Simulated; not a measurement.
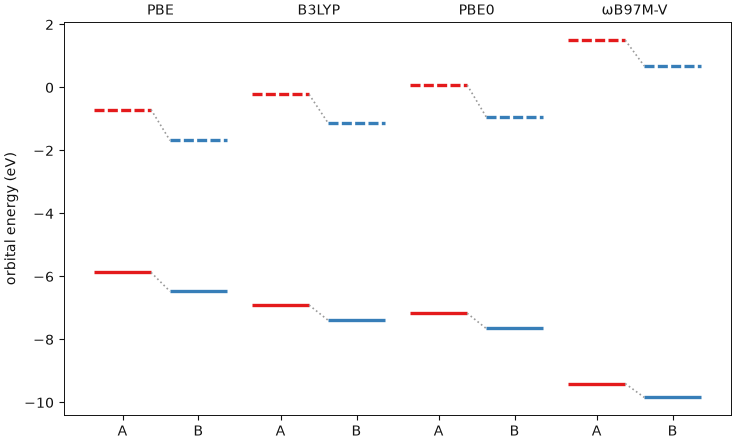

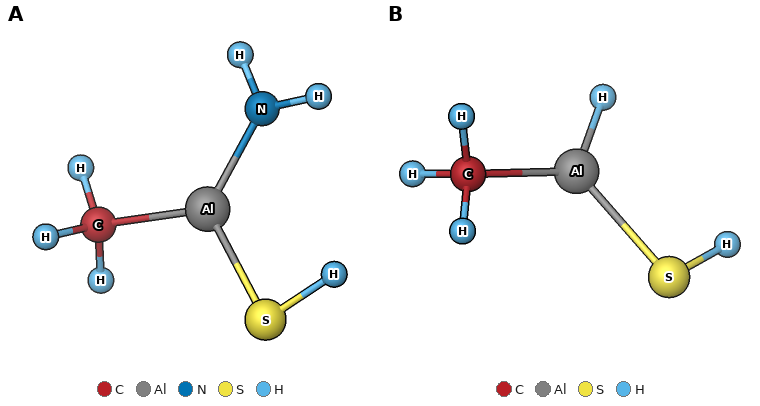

One change: A, CH₆AlNS (SMILES [CH3][Al]([NH2])[SH]), becomes B, CH₅AlS (SMILES [CH3][AlH][SH]). NH₂ on Al is replaced by H. HOMO (solid) and LUMO (dashed) computed in def2-TZVPP at PBE0-D4/def2-TZVP geometries, both minima by their frequencies, gas phase. Empty levels above zero depend strongly on the basis.

**What does the change do to HOMO and LUMO?**

PBE: the HOMO falls by 0.60 eV, the LUMO falls by 0.98 eV, and the separation goes from 5.17 to 4.79 eV. B3LYP: the HOMO falls by 0.48 eV, the LUMO falls by 0.91 eV, and the separation goes from 6.69 to 6.26 eV. PBE0: the HOMO falls by 0.48 eV, the LUMO falls by 1.01 eV, and the separation goes from 7.24 to 6.72 eV. ωB97M-V: the HOMO falls by 0.44 eV, the LUMO falls by 0.82 eV, and the separation goes from 10.90 to 10.52 eV.

**Do the functionals agree on the effect?**

They agree on the direction for both levels; the HOMO shift lies between −0.60 and −0.44 eV and the LUMO shift between −1.01 and −0.82 eV, while the separations themselves differ by up to 5.7 eV between functionals.
